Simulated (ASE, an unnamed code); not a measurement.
# Generalised stacking fault on (110) of a KCl-RbCl solid solution (80 atoms): a single point, part 2 of 2

Aim: energy, forces, charges and density of states of generalised stacking fault on (110) of a KCl-RbCl solid solution (80 atoms) at a fixed geometry.

unnamed code; Kohn-Sham DFT, PBE, PAW (set soft_2), plane waves.

The cell: 13 Rb, 40 Cl and 27 K. The host structure and its lattice constant were typed by rule, without a check against the phase diagram.

So far. Step 2 (Plane-wave single point): Forces differ by site in this geometry: Cl atoms with 7 neighbours bear 0.90 eV/Å on average, against 0.23 eV/Å for those with 8. Mean Löwdin charges: Cl -0.70, K +0.76, Rb +0.80 e (they miss 0.44 % of the electrons, so they add up to more than the cell's charge).

## 3. Structure statistics

These statistics describe the geometry on which the runs were made.

Density 3.00 g/cm³, 24.80 Å³ an atom.

Pair distribution functions g(r), in bins of 0.2 Å:

| r (Å) | total | Cl-Cl | Cl-K | Cl-Rb | K-K | K-Rb | Rb-Rb |
| --- | --- | --- | --- | --- | --- | --- | --- |
| 2.60 | 0.17 | 0.00 | 0.41 | 0.21 | 0.00 | 0.00 | 0.00 |
| 2.80 | 0.10 | 0.00 | 0.20 | 0.20 | 0.00 | 0.00 | 0.00 |
| 3.00 | 0.00 | 0.00 | 0.00 | 0.00 | 0.00 | 0.00 | 0.00 |
| 3.20 | 7.42 | 0.00 | 14.78 | 15.02 | 0.00 | 0.00 | 0.00 |
| 3.40 | 0.00 | 0.00 | 0.00 | 0.00 | 0.00 | 0.00 | 0.00 |
| 3.60 | 4.05 | 8.05 | 0.00 | 0.00 | 7.90 | 8.50 | 7.60 |
| 3.80 | 0.05 | 0.14 | 0.00 | 0.00 | 0.00 | 0.16 | 0.00 |
| 4.00 | 0.00 | 0.00 | 0.00 | 0.00 | 0.00 | 0.00 | 0.00 |
| 4.20 | 0.45 | 0.91 | 0.00 | 0.00 | 1.12 | 0.78 | 0.54 |
| 4.40 | 0.00 | 0.00 | 0.00 | 0.00 | 0.00 | 0.00 | 0.00 |
| 4.60 | 0.19 | 0.00 | 0.42 | 0.29 | 0.00 | 0.00 | 0.00 |
| 4.80 | 0.00 | 0.00 | 0.00 | 0.00 | 0.00 | 0.00 | 0.00 |
| 5.00 | 0.00 | 0.00 | 0.00 | 0.00 | 0.00 | 0.00 | 0.00 |
| 5.20 | 3.96 | 7.94 | 0.00 | 0.00 | 7.66 | 8.21 | 8.02 |
| 5.40 | 0.00 | 0.00 | 0.00 | 0.00 | 0.00 | 0.00 | 0.00 |
| 5.60 | 0.25 | 0.50 | 0.00 | 0.00 | 0.62 | 0.43 | 0.30 |
| 5.80 | 0.30 | 0.00 | 0.66 | 0.49 | 0.00 | 0.00 | 0.00 |
| 6.00 | 4.74 | 0.00 | 9.10 | 10.24 | 0.00 | 0.00 | 0.00 |
| 6.20 | 0.95 | 0.00 | 2.12 | 1.46 | 0.00 | 0.00 | 0.00 |
| 6.40 | 1.76 | 3.52 | 0.00 | 0.00 | 2.90 | 4.67 | 1.39 |
| 6.60 | 0.18 | 0.36 | 0.00 | 0.00 | 0.44 | 0.30 | 0.21 |
| 6.80 | 0.07 | 0.00 | 0.17 | 0.10 | 0.00 | 0.00 | 0.00 |
| 7.00 | 0.42 | 0.00 | 0.93 | 0.66 | 0.00 | 0.00 | 0.00 |
| 7.20 | 0.00 | 0.02 | 0.00 | 0.00 | 0.00 | 0.00 | 0.00 |
| 7.40 | 0.95 | 1.89 | 0.00 | 0.00 | 2.21 | 1.17 | 3.65 |
| 7.60 | 0.41 | 0.81 | 0.00 | 0.00 | 1.00 | 0.69 | 0.48 |
| 7.80 | 0.14 | 0.00 | 0.27 | 0.27 | 0.00 | 0.00 | 0.00 |

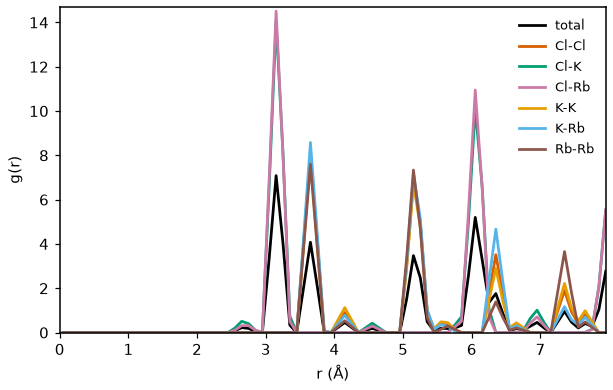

Pair distribution functions, lightly smoothed.

Bonds by pair of elements; cutoffs follow the first minimum of g(r), held within bounds set by covalent radii, and pairs that aren't listed don't count as bonded:

| pair A-B | cutoff (Å) | bonds | mean length (Å) | spread (Å) | shortest (Å) | B about A | A about B |
| --- | --- | --- | --- | --- | --- | --- | --- |
| Cl-K | 3.62 | 210 | 3.16 | 0.082 | 2.68 | 5.25 | 7.78 |
| Cl-Rb | 3.62 | 102 | 3.17 | 0.068 | 2.69 | 2.55 | 7.85 |

How many atoms have how many bonded neighbours:

| element | mean | 7 | 8 |
| --- | --- | --- | --- |
| Cl | 7.8 | 8 | 32 |
| K | 7.78 | 6 | 21 |
| Rb | 7.85 | 2 | 11 |

Bond angles (no mean is given where the spread exceeds 20°):

```
   angle  count  mean (°)  spread (°)
 Cl-K-Cl    714         -           -
 K-Cl-Rb    502         -           -
  K-Cl-K    463         -           -
Cl-Rb-Cl    350         -           -
Rb-Cl-Rb     99         -           -
```

Bond length by coordination (bonds to H left out):

```csv
element,coordination,atoms,mean bond length (Å)
Cl,7,8,3.11
Cl,8,32,3.18
K,7,6,3.11
K,8,21,3.18
Rb,7,2,3.11
Rb,8,11,3.18
```

First main peaks of g(r), for some of the pairs, lie near 3.67 Å (Cl-Cl), 3.18 Å (Cl-K), 3.18 Å (Cl-Rb), 3.67 Å (K-K), 3.67 Å (K-Rb) and 3.68 Å (Rb-Rb). By these cutoffs 80 % of Cl atoms have 8, 78 % of K atoms have 8 and 85 % of Rb atoms have 8 bonded neighbours.

The surroundings of K19, which has 7 bonded neighbours where the commonest count for K is 8, nearest first, numbered as they follow in the input and with coordinates relative to it.

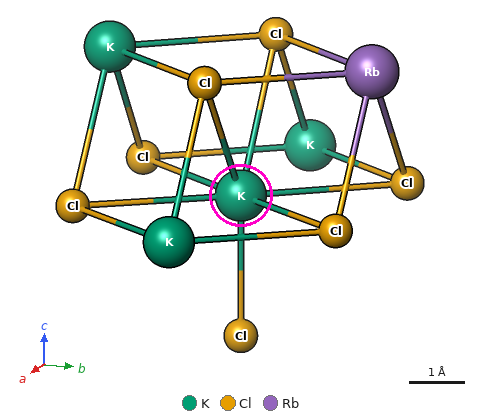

The atoms of the table, within 3.7 Å (arrows a, b, c point along x, y, z); some may hide others; the central atom is ringed.

```csv
atom,x,y,z,distance (Å),bonds,Löwdin charge (e),Fx,Fy,Fz (eV/Å)
K19,0.00,0.00,0.00,0.00,7,0.76,-0.03,-0.05,0.96
Cl80,0.01,0.00,-2.68,2.68,7,-0.70,-0.04,-0.18,-0.70
Cl4,1.84,2.57,0.03,3.16,7,-0.70,0.18,-0.13,1.22
Cl2,-1.85,2.59,0.02,3.18,7,-0.70,-0.17,-0.16,0.65
Cl20,1.83,-0.02,2.61,3.19,8,-0.70,0.13,-0.12,-0.13
Cl6,-1.83,-2.63,0.01,3.21,7,-0.70,-0.07,0.20,0.73
Cl8,1.85,-2.62,0.02,3.21,7,-0.70,0.06,0.15,0.75
Cl18,-1.85,-0.01,2.62,3.21,8,-0.70,-0.14,-0.13,-0.17
K17,3.65,-0.03,0.03,3.65,7,0.77,0.04,0.01,0.82
K23,-0.01,-2.59,2.60,3.67,8,0.76,0.01,-0.05,0.02
Rb15,-0.01,2.59,2.61,3.68,8,0.80,0.03,-0.02,-0.01
K17,-3.69,-0.03,0.03,3.69,7,0.77,0.04,0.01,0.82
```

The column of bonds counts only the pairs Cl-K within 3.62 Å, Cl-Rb within 3.62 Å; other neighbours, such as metal atoms beside each other in a compound, aren't counted, and periodic images can show an atom twice.

## 4. What came out

- free energy per atom: -1591.5015 eV/atom
- density: 3 g/cm³
- pressure: 5.484 GPa
- r.m.s. force component: 0.2741 eV/Å
- gap (highest filled to lowest empty level): 5.502 eV
- wall time of the 1 DFT run: 41 s

What this shows: The highest filled and lowest empty levels differ by 5.50 eV on the run's k-points; the mesh holds the band edges only if they fold onto it, so the gap at this level can be narrower or closed, while semilocal functionals tend to narrow gaps against experiment. Forces differ by site in this geometry: Cl atoms with 7 neighbours bear 0.90 eV/Å on average, against 0.23 eV/Å for those with 8. By these cutoffs 80 % of Cl atoms have 8, 78 % of K atoms have 8 and 85 % of Rb atoms have 8 bonded neighbours.

What to keep in mind: The geometry was built by rule, was displaced at random and isn't relaxed at this level: its force components are 0.27 eV/Å r.m.s. The pressure of 5.5 GPa says that the cell would expand at this level of theory.

Wall times in the study that this comes from, which may hold more runs than are used here (K27Rb13Cl40, 80 atoms), on shared hosts:

| program | run | level | k-mesh | cutoff | hardware | wall time |
| --- | --- | --- | --- | --- | --- | --- |
| ASE | building the cell | – | – | – | 1 thread of Intel Xeon at 2.80GHz (Skylake/Cascade Lake) | 0.65 s |
| unnamed code | SCF and DOS | PBE | 2×1×1 | 420 eV | 8 threads of Arm Neoverse V2 | 41 s |

[Logs are printed without paths, hosts, clocks, repeated set-up lines and the standing remarks that a program may print on its own settings, such as how far it seeks lower states.]

[Hosts, paths, dates, database ids (printed as entryN), source tags and the programs' standing remarks are cut or masked in the printed files.]
